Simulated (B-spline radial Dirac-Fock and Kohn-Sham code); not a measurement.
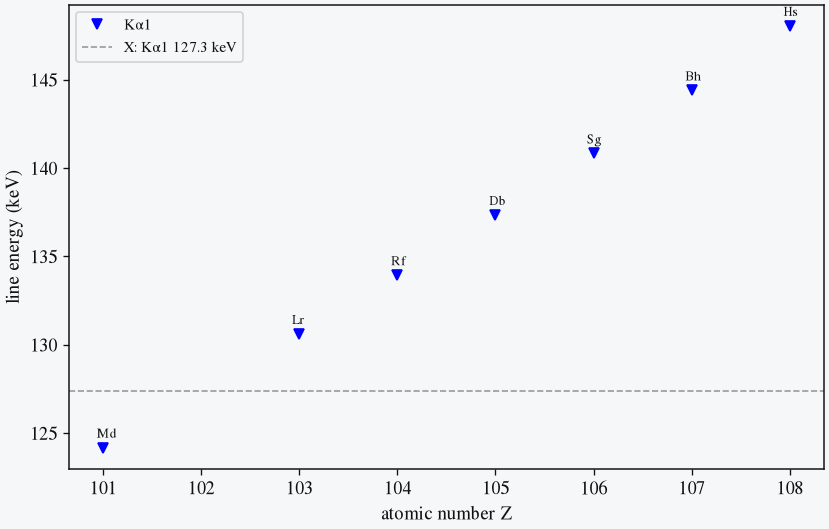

A Moseley plot: X-ray line energies of free neutral atoms against atomic number. The calculation used Dirac–Fock ΔSCF (average of configuration, Fermi nucleus, Breit and QED terms, no correlation) (a B-spline radial code).

Q: The dashed line marks the Kα1 energy of an element X that is left out of the plot. Which element is it?

A: Nobelium, Z = 102: Kα1 = 127.3 keV falls between Md (124.2 keV) and Lr (130.6 keV), and √E is nearly linear in Z.
